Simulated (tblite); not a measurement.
# C3H8BN: saddle-point search

- system: C3H8BN, SMILES C=CBNC
- method: GFN2-xTB saddle search (eigenvector following) and harmonic vibrations, gas phase (tblite 0.8.0)

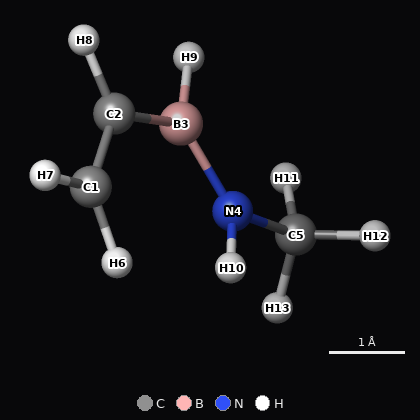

Figure 1. The input geometry (ball-and-stick view, seen at a tilt; atoms are numbered from 1 in the order of the input).

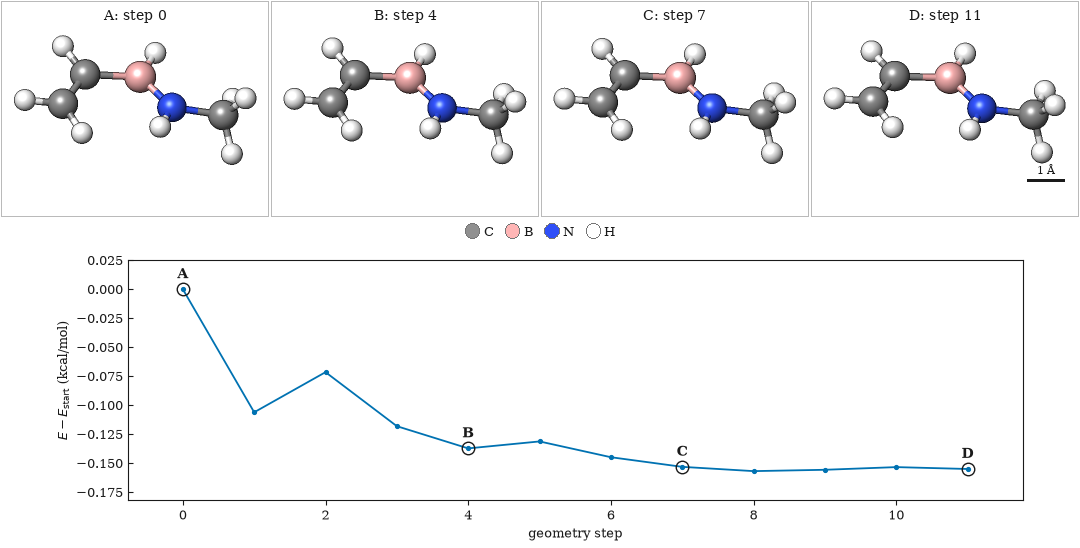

Figure 2. Frames of the saddle-point search (ball-and-stick view, seen at a tilt) above the curves, on which the letters mark them (steps are counted from 0).

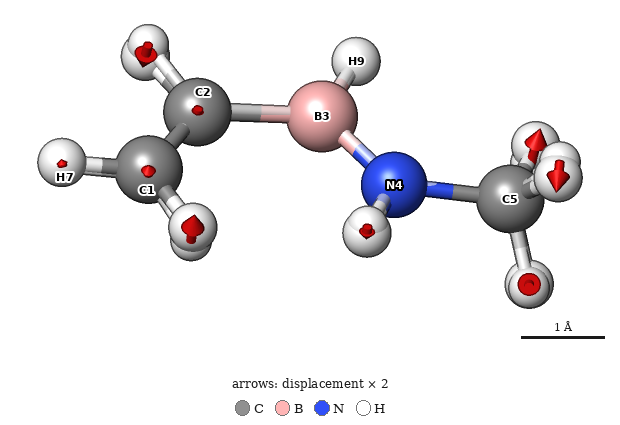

Figure 3. Start (faint) and end (solid) with the displacements as red arrows, magnified 2 times (ball-and-stick view, seen at a tilt). The two geometries are laid on each other by the best rigid fit. H11 moves most after the best rigid fit: 0.26 Å. Largest moves by element: H 0.26 Å, C 0.08 Å, B 0.03 Å, N 0.03 Å. After 11 geometry steps the energy has fallen by 0.15 kcal/mol. The largest force component goes from 0.056 to under 0.0001 eV/Å. (Atoms are counted from 1 in the order of the input.)

The input that produced these results follows, with the program's output.

## Input file
```
{"job": {"xc": "GFN2-xTB", "basis": "xTB", "kind": "saddle"}, "charge": 0, "multiplicity": 1}
C     -2.306360     0.155072    -0.393474
C     -1.385832     1.086193    -0.167253
B      0.149328     0.842647     0.018858
N      0.640612    -0.442643     0.133792
C      2.013083    -0.857711     0.287753
H     -2.053779    -0.892187    -0.474047
H     -3.357900     0.379135    -0.500496
H     -1.737793     2.111730    -0.110363
H      0.905111     1.739734     0.070455
H      0.003691    -1.226524     0.150801
H      2.670487    -0.013532     0.090056
H      2.198655    -1.219370     1.304353
H      2.260696    -1.662544    -0.410436
```

The first line tells a small driver script what to run in tblite; the rest is the geometry in Å.

Launched with:
```bash
OMP_NUM_THREADS=1 python <driver script> task.json out
```

## The program's output
```
step      E/eV     max force
  0    -398.37692   0.0562
  1    -398.38152   0.1286
  2    -398.38002   0.0405
  3    -398.38204   0.0529
  4    -398.38287   0.0974
  5    -398.38261   0.0141
  6    -398.38320   0.0175
  7    -398.38356   0.0325
  8    -398.38372   0.0360
  9    -398.38367   0.0253
 10    -398.38357   0.0311
 11    -398.38364   0.0000
lowest wavenumbers (cm-1): -76.7 160.4 177.4 181.6 343.7 482.2
```

## Trajectory as extended XYZ (Å, eV, eV/Å), 8 of the 12 frames kept, from step=0 to step=11
```
13
Properties=species:S:1:pos:R:3:forces:R:3 step=0 energy=-398.37692
C    -2.3064    0.1551   -0.3935   -0.0070  -0.0040   0.0530
C    -1.3858    1.0862   -0.1673   -0.0140  -0.0090   0.0440
B     0.1493    0.8426    0.0189   -0.0030  -0.0030  -0.0200
N     0.6406   -0.4426    0.1338    0.0050  -0.0060  -0.0080
C     2.0131   -0.8577    0.2878    0.0080  -0.0020   0.0170
H    -2.0538   -0.8922   -0.4740   -0.0190   0.0070  -0.0170
H    -3.3579    0.3791   -0.5005    0.0150   0.0060  -0.0400
H    -1.7378    2.1117   -0.1104    0.0020   0.0020   0.0060
H     0.9051    1.7397    0.0705    0.0040   0.0030  -0.0560
H     0.0037   -1.2265    0.1508   -0.0010  -0.0030  -0.0240
H     2.6705   -0.0135    0.0901   -0.0030   0.0040   0.0420
H     2.1987   -1.2194    1.3044    0.0370  -0.0140   0.0060
H     2.2607   -1.6625   -0.4104   -0.0230   0.0200  -0.0040
13
Properties=species:S:1:pos:R:3:forces:R:3 step=2 energy=-398.38002
C    -2.3157    0.1576   -0.3815   -0.0090  -0.0040   0.0240
C    -1.3863    1.0828   -0.1692    0.0000  -0.0010   0.0220
B     0.1495    0.8361    0.0084   -0.0010  -0.0020  -0.0120
N     0.6445   -0.4477    0.1243    0.0010  -0.0030  -0.0010
C     2.0174   -0.8557    0.2935   -0.0160   0.0000   0.0050
H    -2.0749   -0.8927   -0.4536   -0.0080  -0.0040  -0.0110
H    -3.3644    0.3919   -0.4934    0.0080   0.0030  -0.0180
H    -1.7305    2.1113   -0.1216    0.0000   0.0070   0.0050
H     0.9047    1.7343    0.0512    0.0030   0.0020  -0.0350
H     0.0116   -1.2352    0.1275    0.0000   0.0000  -0.0030
H     2.6706   -0.0025    0.1285    0.0140   0.0290   0.0220
H     2.1904   -1.2386    1.3038    0.0180  -0.0230   0.0280
H     2.2831   -1.6416   -0.4180   -0.0080  -0.0050  -0.0250
13
Properties=species:S:1:pos:R:3:forces:R:3 step=3 energy=-398.38204
C    -2.3220    0.1579   -0.3667    0.0090   0.0040   0.0100
C    -1.3853    1.0815   -0.1781   -0.0130  -0.0070   0.0050
B     0.1502    0.8330   -0.0010    0.0000   0.0010  -0.0060
N     0.6471   -0.4496    0.1194    0.0020  -0.0030   0.0030
C     2.0196   -0.8547    0.2976    0.0290   0.0000   0.0040
H    -2.0906   -0.8963   -0.4156   -0.0030   0.0130  -0.0060
H    -3.3685    0.3987   -0.4857    0.0050  -0.0010  -0.0050
H    -1.7229    2.1136   -0.1530    0.0010  -0.0100   0.0030
H     0.9052    1.7318    0.0362    0.0020   0.0000  -0.0200
H     0.0167   -1.2393    0.1124    0.0010   0.0030   0.0060
H     2.6697    0.0119    0.1826   -0.0290  -0.0390   0.0210
H     2.1765   -1.2801    1.2956    0.0060   0.0020  -0.0370
H     2.3043   -1.6085   -0.4438   -0.0090   0.0360   0.0230
13
Properties=species:S:1:pos:R:3:forces:R:3 step=5 energy=-398.38261
C    -2.3241    0.1582   -0.3601    0.0010   0.0020   0.0020
C    -1.3849    1.0811   -0.1825   -0.0030  -0.0020   0.0020
B     0.1504    0.8320   -0.0038    0.0000   0.0010  -0.0040
N     0.6479   -0.4503    0.1175   -0.0010  -0.0020   0.0030
C     2.0203   -0.8544    0.2990    0.0010   0.0020  -0.0020
H    -2.0963   -0.8969   -0.3971    0.0000   0.0020  -0.0050
H    -3.3697    0.4009   -0.4830    0.0020  -0.0010  -0.0010
H    -1.7200    2.1139   -0.1688   -0.0010  -0.0010   0.0030
H     0.9052    1.7311    0.0330    0.0020   0.0000  -0.0140
H     0.0186   -1.2407    0.1046    0.0020   0.0040   0.0100
H     2.6678    0.0149    0.2047   -0.0060  -0.0010   0.0110
H     2.1719   -1.2966    1.2891    0.0020  -0.0100  -0.0020
H     2.3129   -1.5932   -0.4527    0.0000   0.0080  -0.0050
13
Properties=species:S:1:pos:R:3:forces:R:3 step=6 energy=-398.38320
C    -2.3253    0.1578   -0.3523    0.0040   0.0010   0.0010
C    -1.3838    1.0813   -0.1899   -0.0040  -0.0020   0.0000
B     0.1511    0.8321   -0.0075    0.0000   0.0010  -0.0030
N     0.6482   -0.4500    0.1170    0.0000  -0.0010   0.0040
C     2.0202   -0.8544    0.3002    0.0090  -0.0010   0.0010
H    -2.1001   -0.8984   -0.3723    0.0000   0.0060  -0.0040
H    -3.3702    0.4011   -0.4787    0.0010  -0.0010   0.0010
H    -1.7169    2.1150   -0.1919    0.0000  -0.0050   0.0030
H     0.9059    1.7312    0.0289    0.0010   0.0000  -0.0100
H     0.0193   -1.2406    0.1005    0.0000   0.0020   0.0090
H     2.6652    0.0198    0.2356   -0.0090  -0.0120   0.0090
H     2.1640   -1.3233    1.2795    0.0000  -0.0020  -0.0140
H     2.3225   -1.5717   -0.4691   -0.0020   0.0140   0.0050
13
Properties=species:S:1:pos:R:3:forces:R:3 step=8 energy=-398.38372
C    -2.3273    0.1573   -0.3365    0.0110   0.0020   0.0010
C    -1.3816    1.0817   -0.2061   -0.0110  -0.0040  -0.0010
B     0.1522    0.8325   -0.0141   -0.0010   0.0010  -0.0010
N     0.6485   -0.4493    0.1164    0.0010  -0.0020   0.0020
C     2.0198   -0.8543    0.3021    0.0220  -0.0040   0.0030
H    -2.1074   -0.9004   -0.3200   -0.0010   0.0150  -0.0020
H    -3.3713    0.4010   -0.4698    0.0010  -0.0010   0.0000
H    -1.7104    2.1164   -0.2418    0.0020  -0.0120   0.0020
H     0.9070    1.7315    0.0243    0.0000   0.0000  -0.0040
H     0.0204   -1.2404    0.0917    0.0000   0.0010   0.0040
H     2.6594    0.0269    0.2976   -0.0180  -0.0310   0.0030
H     2.1488   -1.3764    1.2568    0.0000   0.0130  -0.0320
H     2.3419   -1.5263   -0.5007   -0.0060   0.0220   0.0250
13
Properties=species:S:1:pos:R:3:forces:R:3 step=9 energy=-398.38367
C    -2.3286    0.1573   -0.3276    0.0150   0.0000   0.0010
C    -1.3805    1.0817   -0.2146   -0.0140  -0.0040  -0.0020
B     0.1523    0.8325   -0.0145   -0.0020   0.0030  -0.0010
N     0.6490   -0.4495    0.1121   -0.0010  -0.0040   0.0010
C     2.0199   -0.8543    0.3023    0.0090   0.0010   0.0000
H    -2.1119   -0.9008   -0.2889   -0.0030   0.0250  -0.0020
H    -3.3718    0.4013   -0.4665    0.0020  -0.0020   0.0000
H    -1.7067    2.1166   -0.2703    0.0030  -0.0200   0.0020
H     0.9063    1.7319    0.0328   -0.0010  -0.0010  -0.0020
H     0.0221   -1.2413    0.0776    0.0030   0.0040   0.0030
H     2.6568    0.0279    0.3213   -0.0100  -0.0140   0.0010
H     2.1416   -1.3948    1.2467    0.0010   0.0040  -0.0110
H     2.3514   -1.5086   -0.5104   -0.0020   0.0070   0.0090
13
Properties=species:S:1:pos:R:3:forces:R:3 step=11 energy=-398.38364
C    -2.3302    0.1579   -0.3150    0.0000   0.0000   0.0000
C    -1.3789    1.0812   -0.2263    0.0000   0.0000   0.0000
B     0.1523    0.8325   -0.0138    0.0000   0.0000   0.0000
N     0.6500   -0.4499    0.1045    0.0000   0.0000   0.0000
C     2.0199   -0.8543    0.3021    0.0000   0.0000   0.0000
H    -2.1176   -0.8987   -0.2446    0.0000   0.0000   0.0000
H    -3.3723    0.4014   -0.4626    0.0000   0.0000   0.0000
H    -1.7014    2.1147   -0.3104    0.0000   0.0000   0.0000
H     0.9042    1.7327    0.0487    0.0000   0.0000   0.0000
H     0.0252   -1.2423    0.0544    0.0000   0.0000   0.0000
H     2.6528    0.0291    0.3503    0.0000   0.0000   0.0000
H     2.1319   -1.4169    1.2342    0.0000   0.0000   0.0000
H     2.3643   -1.4875   -0.5216    0.0000   0.0000   0.0000
```

## Summary

| quantity | value |
| --- | --- |
| outcome | converged |
| total energy | −398.3836 eV |
| point group | Cs |
| hardware | 1 CPU thread, shared host |
| wall time | 2 s |
| peak memory | 0.19 GiB |

Hardware used: one thread of Intel Xeon Platinum 8259CL. The machine was shared with other jobs.
